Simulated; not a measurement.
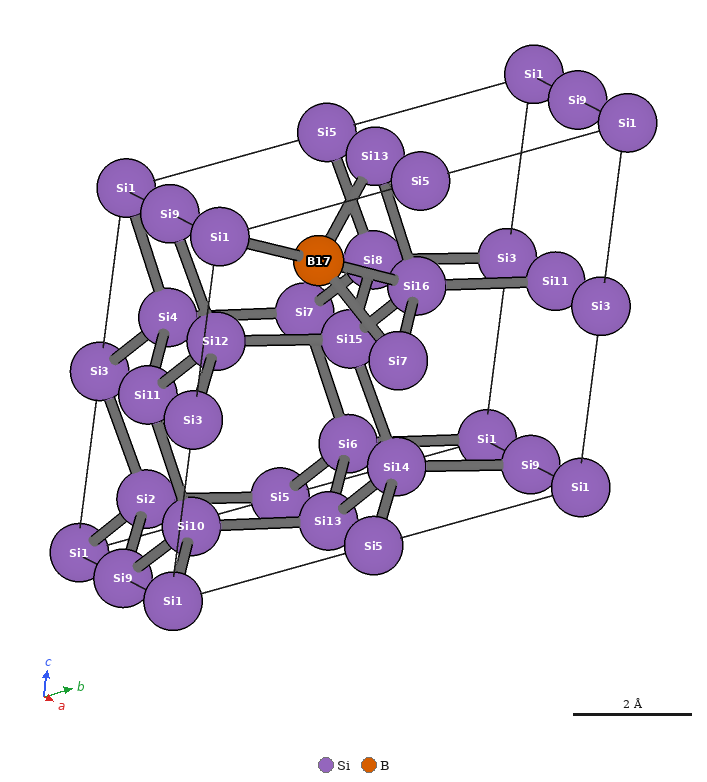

The input geometry (ball-and-stick view of the cell of the calculation, seen slightly off an axis; atoms are numbered from 1 in the order of the input).

**Molecular dynamics, with input and output: Si16B (part 1 of 2)**

The run: molecular dynamics of Si16B (defect cell, 17 atoms in the cell). Method and program: DFT PBE, scalar-relativistic, plane waves, PAW, spin-polarised.

It belongs to a series of runs on one base structure; here: dynamics from the start. Figures and captions count atoms from 1; the log counts them from 0 in places.

**Input**
```yaml
accuracy: low
crystal:
  lattice:
    - [0.0, 5.43, 5.43]
    - [5.43, 0.0, 5.43]
    - [5.43, 5.43, 0.0]
  atoms:
    - { symbol: Si, position: [0.00049361, 0.00640477, 0.00102064] }
    - { symbol: Si, position: [0.12518032, 0.12692605, 0.1268459] }
    - { symbol: Si, position: [-0.00223897, -0.00065148, 0.49988324] }
    - { symbol: Si, position: [0.11856998, 0.12476859, 0.62475297] }
    - { symbol: Si, position: [-0.00172929, 0.49914949, -0.00050151] }
    - { symbol: Si, position: [0.12333523, 0.62361682, 0.12372656] }
    - { symbol: Si, position: [0.00051918, 0.50087913, 0.50637704] }
    - { symbol: Si, position: [0.12524747, 0.62630679, 0.62730054] }
    - { symbol: Si, position: [0.49817801, -0.00061955, -0.00097637] }
    - { symbol: Si, position: [0.62402135, 0.12446594, 0.11905779] }
    - { symbol: Si, position: [0.50127647, 0.00179297, 0.50180076] }
    - { symbol: Si, position: [0.62551583, 0.12635209, 0.62664872] }
    - { symbol: Si, position: [0.50608673, 0.50099671, 0.00113213] }
    - { symbol: Si, position: [0.62594712, 0.62635295, 0.12695241] }
    - { symbol: Si, position: [0.49827293, 0.49868524, 0.5000057] }
    - { symbol: Si, position: [0.62429398, 0.6189782, 0.62472999] }
    - { symbol: B, position: [0.81230894, 0.3132037, 0.81443838], spin: 0.09 }
magnetization:
  spin_polarized: true
basis:
  ecutwfc: 420.0
kpoints:
  mp_grid: { grid: [2, 2, 2] }
hamiltonian:
  xc: pbe
scf:
  occupations: { method: fermi_dirac, width: 0.02 }
  lower_state_search: "off"
md:
  timestep: 1
  n_steps: 30
  ensemble: nvt_langevin
  temperature: 900.0
  initial_velocities: maxwell_boltzmann
  seed: 39203
  friction: 0.05
```

Run as:
```bash
dft run input.yaml --threads 1 --pin off --max-ram 3072MiB --backend cpu --events-out ev --progress --plain --runs-dir out
```

**What the program printed**
```
Warning: md: disabling space-group detection — thermal motion breaks the input geometry's symmetry, so no spatial operation reduces the k-mesh or symmetrises the density; time reversal is kept, so that k and −k are solved as one point where they differ and the mesh holds both, and exact exchange and, on two spinor components, a DFT+U term hold to it where the run has them: on two components no moment then forms, and a state that bears one, which a typed moment (crystal.atoms[].spin; refused beside efield: under a hybrid functional) reaches, can lie lower, under hf by electronvolts; crystal.symmetry.detect: false (a key that needs symmetry detection or time reversal refuses this as the deck is read) with time_reversal: false beside it drops time reversal too
Engine: dft, aarch64-unknown-linux-gnu
Pseudopotentials: kind: paw
Pseudopotential: Si, paw, valence charge 4, recommended cutoff 420 eV (normal), Si.paw
Pseudopotential: B, paw, valence charge 3, recommended cutoff 420 eV (normal), B.paw
Functional definition: PBE
  parameter kappa = 0.804
  parameter beta = 0.06672455060314922
  exchange = pbe_x(kappa = kappa, mu = beta*pi^2/3)
  correlation = pbe_c(beta = beta)
Crystal: 17 atoms, lattice volume = 320.206 Å³
Basis set: ecut = 420 eV, 6231 PW (Γ), exchange–correlation on 108×108×108 points (8 copies of the dense FFT grid, shifted against one another)
Bands: 51, of which v1, the nominal top of the filled ones, is band 34 counted from 1 (33 counted from 0)
Symmetry: 1 space group operations
k-points: 8
Non-local potential: Si, projectors of the file, l = 0: 2, l = 1: 2, l = 2: 2
Non-local potential: B, projectors of the file, l = 0: 2, l = 1: 2, l = 2: 1
PAW form: soft (Blöchl's): semilocal exchange-correlation on the pseudo side does not see the compensation charge
PAW one-centre angular grid: Si, 110 points (default); XC on 64 Gauss nodes
PAW one-centre angular grid: B, 110 points (default); XC on 64 Gauss nodes
Initial density: superposition of atomic densities (chi_scale 0.1, normalization cell)
Starting moments: Σ|m| = 0.09 μB on 1 of 17 sites
Initial wavefunctions: pseudopotential atomic-orbital guess
Functional: x = pbe(κ = 0.804, μ = 0.2195149727645171), c = pbe(β = 0.06672455060314922)
SCF iter   1: F=—  HF=-10325.994489 eV  |F-HF|=—  |Δ(HF+E_count)|=         —  Δρ=2.36e-2 (↑2.36e-2 ↓2.35e-2)  dr2=9.17e0  dr2_m=6.63e-4  M=0.227 μB ∫|m|=0.227 μB  β_m=1.00  ethr=3.10e-3  ⟨swp⟩=7.8  Hψ=4195  notcnv=0  defer=55
preconditioner: auto → Kerker (q_TF=auto, 2.102 Å⁻¹)  [metal: Δε(μ)=0.001 eV  Ē_g=8.139 eV  σ=0.020 eV  W_gap=0.01  n_scr=58 (ndim 8)  ℏωp=17.0 eV  f_vac=0.000  D(μ)=19.26/eV (n_scr^D=180)]
spin=Collinear: Kerker preconditioning applied to the charge; magnetization (m = ρ↑ − ρ↓) channel mixes plain (no charge-response kernel on spin).
SCF iter   2: F=—  HF=-10325.116296 eV  |F-HF|=—  |Δ(HF+E_count)|=   8.78e-1  Δρ=1.77e-2 (↑1.77e-2 ↓1.76e-2)  dr2=4.74e0  dr2_m=5.15e-4  M=0.328 μB ∫|m|=0.329 μB  β_m=1.00  ethr=3.10e-3  ⟨swp⟩=2.2  Hψ=1030  notcnv=0  defer=101
SCF iter   3: F=—  HF=-10324.114169 eV  |F-HF|=—  |Δ(HF+E_count)|=    1.00e0  Δρ=4.73e-3 (↑4.67e-3 ↓4.73e-3)  dr2=4.10e-1  dr2_m=4.85e-4  M=0.467 μB ∫|m|=0.471 μB  β_m=1.00  ethr=3.10e-3  ⟨swp⟩=2.9  Hψ=1167  notcnv=0  defer=101
SCF iter   4: F=—  HF=-10324.056900 eV  |F-HF|=—  |Δ(HF+E_count)|=   5.73e-2  Δρ=2.24e-3 (↑2.17e-3 ↓2.24e-3)  dr2=8.82e-2  dr2_m=3.96e-4  M=0.584 μB ∫|m|=0.592 μB  β_m=1.00  ethr=6.11e-4  ⟨swp⟩=2.2  Hψ=1042  notcnv=0  defer=156
SCF iter   5: F=—  HF=-10324.072177 eV  |F-HF|=—  |Δ(HF+E_count)|=   1.53e-2  Δρ=1.39e-3 (↑1.39e-3 ↓1.26e-3)  dr2=2.15e-2  dr2_m=1.95e-4  M=0.652 μB ∫|m|=0.666 μB  β_m=1.00  ethr=1.32e-4  ⟨swp⟩=2.9  Hψ=1275  notcnv=0  defer=156
SCF iter   6: F=—  HF=-10324.088763 eV  |F-HF|=—  |Δ(HF+E_count)|=   1.66e-2  Δρ=4.61e-4 (↑4.61e-4 ↓3.13e-4)  dr2=4.85e-3  dr2_m=5.45e-5  M=0.681 μB ∫|m|=0.699 μB  β_m=1.00  ethr=3.21e-5  ⟨swp⟩=2.9  Hψ=1331  notcnv=0  defer=156
SCF iter   7: F=—  HF=-10324.087827 eV  |F-HF|=—  |Δ(HF+E_count)|=   9.36e-4  Δρ=1.39e-4 (↑1.30e-4 ↓1.39e-4)  dr2=1.53e-4  dr2_m=1.17e-5  M=0.692 μB ∫|m|=0.712 μB  β_m=0.30  ethr=7.23e-6  ⟨swp⟩=2.2  Hψ=1154  notcnv=0  defer=156
Mixer restart at iter 7: flushing history
spin-set hold released at iteration 7 (site moments contracting): the magnetisation degrees of freedom join the quasi-Newton model from the next iteration; the mixer history was flushed
SCF iter   8: F=—  HF=-10324.087772 eV  |F-HF|=—  |Δ(HF+E_count)|=   5.44e-5  Δρ=1.05e-4 (↑1.02e-4 ↓1.05e-4)  dr2=9.67e-5  dr2_m=7.77e-6  M=0.693 μB ∫|m|=0.714 μB  β_m=0.65  ethr=2.29e-7  ⟨swp⟩=1.7  Hψ=927  notcnv=0  defer=156
SCF iter   9: F=—  HF=-10324.087746 eV  |F-HF|=—  |Δ(HF+E_count)|=   2.63e-5  Δρ=2.28e-5 (↑2.28e-5 ↓2.27e-5)  dr2=8.47e-6  dr2_m=6.27e-7  M=0.696 μB ∫|m|=0.718 μB  β_m=0.82  ethr=1.44e-7  ⟨swp⟩=2.0  Hψ=1344  notcnv=0  defer=156
SCF iter  10: F=—  HF=-10324.087790 eV  |F-HF|=—  |Δ(HF+E_count)|=   4.39e-5  Δρ=7.61e-6 (↑7.61e-6 ↓5.51e-6)  dr2=1.06e-6  dr2_m=5.89e-8  M=0.698 μB ∫|m|=0.720 μB  β_m=0.91  ethr=1.26e-8  ⟨swp⟩=2.0  Hψ=1200  notcnv=0  defer=156
iter 11 did not close the SCF: its close was put off for a magnetic moment that had not settled (scf_convergence_deferred on its scf_iter line)
SCF iter  11: F=-10324.087790 eV  HF=-10324.087790 eV  |F-HF|=8.17e-10  |Δ(HF+E_count)|=   2.29e-7  Δρ=1.82e-6 (↑1.82e-6 ↓1.76e-6)  dr2=7.78e-8  dr2_m=8.22e-10  M=0.698 μB ∫|m|=0.721 μB  β_m=0.95  ethr=1.49e-10  ⟨swp⟩=3.0  Hψ=2797  notcnv=0
SCF iter  12: F=-10324.087790 eV  HF=-10324.087790 eV  |F-HF|=3.70e-9  |Δ(HF+E_count)|=   3.02e-8  Δρ=6.18e-7 (↑5.05e-7 ↓6.18e-7)  dr2=1.16e-8  dr2_m=5.40e-11  M=0.698 μB ∫|m|=0.721 μB  ethr=1.16e-10  ⟨swp⟩=2.0  Hψ=2494  notcnv=0
SCF 1 converged in 12 iterations: F = -10324.087790 eV  dr2 = 1.16e-8
  greatest PAW one-centre occupation: 0.642 electrons in one spin orbital (limit 2), on the Si atom at site 10 (counted from 0), in its partial waves of l = 0
md step     0: t =     0.00 fs  T =   847.1 K  F+E_penalty+E_count = -10324.08779019 eV  E_kin = 1.861344 eV  (12 SCF iters)
Initial density: handed on by an earlier stage of this run
Starting moments: Σ|m| = 0.09 μB on 1 of 17 sites; this step starts from the density that it was given
Initial wavefunctions: those handed on with the density
iter 1 solved again at ethr=4.26e-6 eV; its pass at ethr=3.10e-3 eV (dr2=2.85e-3 eV) is discarded
SCF iter   1: F=—  HF=-10324.080372 eV  |F-HF|=—  |Δ(HF+E_count)|=         —  Δρ=4.33e-4 (↑4.31e-4 ↓4.33e-4)  dr2=3.42e-3  dr2_m=1.07e-5  M=0.697 μB ∫|m|=0.720 μB  β_m=0.30  ethr=4.26e-6  ⟨swp⟩=6.2  Hψ=4215  notcnv=0  defer=8
preconditioner: auto → Resta (q_TF=auto, 2.102 Å⁻¹)  ε∞=5.5  [insulator: Δε(μ)=0.112 eV  Ē_g=7.997 eV  σ=0.020 eV  W_gap=0.89  n_scr=58 (ndim 8)  ℏωp=17.0 eV  f_vac=0.000  D(μ)=2.52/eV (n_scr^D=14)  ε∞_Penn≈5.5]
spin=Collinear: Resta preconditioning applied to the charge; magnetization (m = ρ↑ − ρ↓) channel mixes plain (no charge-response kernel on spin).
SCF iter   2: F=—  HF=-10324.079891 eV  |F-HF|=—  |Δ(HF+E_count)|=   4.81e-4  Δρ=3.01e-4 (↑2.99e-4 ↓3.01e-4)  dr2=1.34e-3  dr2_m=5.91e-6  M=0.698 μB ∫|m|=0.720 μB  β_m=0.57  ethr=4.26e-6  ⟨swp⟩=1.8  Hψ=834  notcnv=0  defer=3
SCF iter   3: F=—  HF=-10324.079615 eV  |F-HF|=—  |Δ(HF+E_count)|=   2.76e-4  Δρ=6.04e-5 (↑6.04e-5 ↓5.85e-5)  dr2=3.38e-5  dr2_m=6.52e-7  M=0.698 μB ∫|m|=0.721 μB  β_m=0.66  ethr=2.00e-6  ⟨swp⟩=3.2  Hψ=1287  notcnv=0  defer=3
SCF iter   4: F=—  HF=-10324.079586 eV  |F-HF|=—  |Δ(HF+E_count)|=   2.94e-5  Δρ=1.79e-5 (↑1.79e-5 ↓1.64e-5)  dr2=3.94e-6  dr2_m=1.22e-7  M=0.698 μB ∫|m|=0.721 μB  β_m=0.71  ethr=5.05e-8  ⟨swp⟩=2.2  Hψ=1254  notcnv=0  defer=2
SCF iter   5: F=—  HF=-10324.079587 eV  |F-HF|=—  |Δ(HF+E_count)|=   5.70e-7  Δρ=4.67e-6 (↑4.67e-6 ↓4.03e-6)  dr2=2.11e-7  dr2_m=2.05e-8  M=0.698 μB ∫|m|=0.721 μB  β_m=0.82  ethr=5.87e-9  ⟨swp⟩=2.6  Hψ=1262  notcnv=0  defer=2
iter 6 did not close the SCF: its close was put off for a magnetic moment that had not settled (scf_convergence_deferred on its scf_iter line)
SCF iter   6: F=-10324.079587 eV  HF=-10324.079587 eV  |F-HF|=1.56e-8  |Δ(HF+E_count)|=   1.67e-7  Δρ=1.46e-6 (↑1.46e-6 ↓1.21e-6)  dr2=1.50e-8  dr2_m=2.69e-9  M=0.698 μB ∫|m|=0.721 μB  β_m=0.91  ethr=1.49e-10  ⟨swp⟩=4.1  Hψ=2454  notcnv=0
iter 7 did not close the SCF: its close was put off for a magnetic moment that had not settled (scf_convergence_deferred on its scf_iter line)
SCF iter   7: F=-10324.079587 eV  HF=-10324.079587 eV  |F-HF|=2.35e-10  |Δ(HF+E_count)|=   2.27e-8  Δρ=3.05e-7 (↑3.05e-7 ↓3.01e-7)  dr2=1.30e-9  dr2_m=1.27e-10  M=0.698 μB ∫|m|=0.721 μB  β_m=0.93  ethr=2.24e-11  ⟨swp⟩=1.9  Hψ=2350  notcnv=0
[...]
md step     1: t =     1.00 fs  T =   869.9 K  F+E_penalty+E_count = -10324.07958680 eV  E_kin = 1.911632 eV  (8 SCF iters)
[... from here on the SCF iterations and repeated set-up lines of each step are left out, up to the last step ...]
md step     2: t =     2.00 fs  T =   861.4 K  F+E_penalty+E_count = -10324.05464150 eV  E_kin = 1.892923 eV  (8 SCF iters)
md step     3: t =     3.00 fs  T =   956.1 K  F+E_penalty+E_count = -10324.01235938 eV  E_kin = 2.100845 eV  (8 SCF iters)
md step     4: t =     4.00 fs  T =   950.0 K  F+E_penalty+E_count = -10323.95584220 eV  E_kin = 2.087588 eV  (8 SCF iters)
md step     5: t =     5.00 fs  T =   847.1 K  F+E_penalty+E_count = -10323.89357931 eV  E_kin = 1.861448 eV  (8 SCF iters)
md step     6: t =     6.00 fs  T =   831.5 K  F+E_penalty+E_count = -10323.82568042 eV  E_kin = 1.827063 eV  (8 SCF iters)
md step     7: t =     7.00 fs  T =   799.0 K  F+E_penalty+E_count = -10323.75079937 eV  E_kin = 1.755720 eV  (8 SCF iters)
md step     8: t =     8.00 fs  T =   768.0 K  F+E_penalty+E_count = -10323.67165609 eV  E_kin = 1.687719 eV  (8 SCF iters)
md step     9: t =     9.00 fs  T =   814.1 K  F+E_penalty+E_count = -10323.59263587 eV  E_kin = 1.788814 eV  (8 SCF iters)
md step    10: t =    10.00 fs  T =   889.1 K  F+E_penalty+E_count = -10323.51203563 eV  E_kin = 1.953619 eV  (9 SCF iters)
md step    11: t =    11.00 fs  T =   863.7 K  F+E_penalty+E_count = -10323.42974915 eV  E_kin = 1.897849 eV  (8 SCF iters)
md step    12: t =    12.00 fs  T =   791.7 K  F+E_penalty+E_count = -10323.34795200 eV  E_kin = 1.739807 eV  (8 SCF iters)
md step    13: t =    13.00 fs  T =   680.5 K  F+E_penalty+E_count = -10323.26585730 eV  E_kin = 1.495432 eV  (9 SCF iters)
md step    14: t =    14.00 fs  T =   677.6 K  F+E_penalty+E_count = -10323.18695058 eV  E_kin = 1.489021 eV  (10 SCF iters)
md step    15: t =    15.00 fs  T =   590.9 K  F+E_penalty+E_count = -10323.11012772 eV  E_kin = 1.298428 eV  (10 SCF iters)
md step    16: t =    16.00 fs  T =   543.0 K  F+E_penalty+E_count = -10323.03198037 eV  E_kin = 1.193130 eV  (8 SCF iters)
md step    17: t =    17.00 fs  T =   608.6 K  F+E_penalty+E_count = -10322.94926349 eV  E_kin = 1.337251 eV  (9 SCF iters)
md step    18: t =    18.00 fs  T =   624.3 K  F+E_penalty+E_count = -10322.86098862 eV  E_kin = 1.371905 eV  (9 SCF iters)
md step    19: t =    19.00 fs  T =   573.9 K  F+E_penalty+E_count = -10322.77466662 eV  E_kin = 1.261157 eV  (9 SCF iters)
md step    20: t =    20.00 fs  T =   552.4 K  F+E_penalty+E_count = -10322.69456907 eV  E_kin = 1.213913 eV  (9 SCF iters)
md step    21: t =    21.00 fs  T =   543.6 K  F+E_penalty+E_count = -10322.61991750 eV  E_kin = 1.194420 eV  (9 SCF iters)
md step    22: t =    22.00 fs  T =   567.2 K  F+E_penalty+E_count = -10322.55301004 eV  E_kin = 1.246408 eV  (9 SCF iters)
md step    23: t =    23.00 fs  T =   588.0 K  F+E_penalty+E_count = -10322.49039969 eV  E_kin = 1.292052 eV  (9 SCF iters)
md step    24: t =    24.00 fs  T =   617.8 K  F+E_penalty+E_count = -10322.42756462 eV  E_kin = 1.357538 eV  (9 SCF iters)
md step    25: t =    25.00 fs  T =   626.3 K  F+E_penalty+E_count = -10322.38031107 eV  E_kin = 1.376165 eV  (9 SCF iters)
md step    26: t =    26.00 fs  T =   646.2 K  F+E_penalty+E_count = -10322.36036661 eV  E_kin = 1.420078 eV  (10 SCF iters)
md step    27: t =    27.00 fs  T =   656.9 K  F+E_penalty+E_count = -10322.36916241 eV  E_kin = 1.443585 eV  (13 SCF iters)
md step    28: t =    28.00 fs  T =   748.5 K  F+E_penalty+E_count = -10322.39250976 eV  E_kin = 1.644682 eV  (13 SCF iters)
```

Timing: the PBE dynamics run behind this (17 atoms in its input) needed 11 min (wall time) on one thread of Arm Neoverse V1. The host was shared with other jobs. The program was a development build.
